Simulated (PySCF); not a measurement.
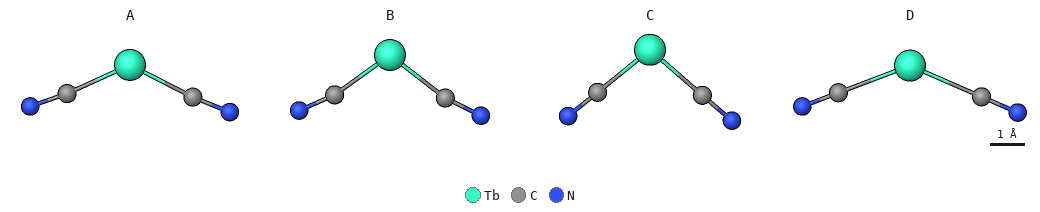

4 geometries from one relaxation of TbC₂N₂ (charge +2), in shuffled order. The picture is a ball-and-stick view, seen at a tilt.

Level of theory: RKS PBE0, Tb lcecp-2-SVP with ECP53, C def2-SVP, N def2-SVP; non-relativistic Hamiltonian with scalar-relativistic core potentials; density fitting in PySCF. (symmetry kept (C2v))

### Put them in the order of the run, from the start to the converged end.

D, A, B, C. They are steps 0, 2, 5, 14, at +1.056 eV, +0.261 eV, +0.041 eV relative to the last. The largest moves after the best rigid fit, 0.82 Å, are those of N atoms. Largest moves by element: N 0.82 Å, C 0.57 Å, Tb 0.51 Å. Some distances before and after: C–Tb 2.318 → 2.106 Å, C–N 1.170 → 1.181 Å. Bond angles that change, for instance: C–Tb–C 131.8° → 94.7°. After 14 geometry steps the energy has fallen by 1.056 eV. Largest force component: 3.8 eV/Å at the start, 0.022 eV/Å at the end.

Timing: the PySCF run behind this (5 atoms in its input) took 81 s (wall time) on 2 threads of Arm Neoverse V1. The host was shared with other jobs, which can slow a run.
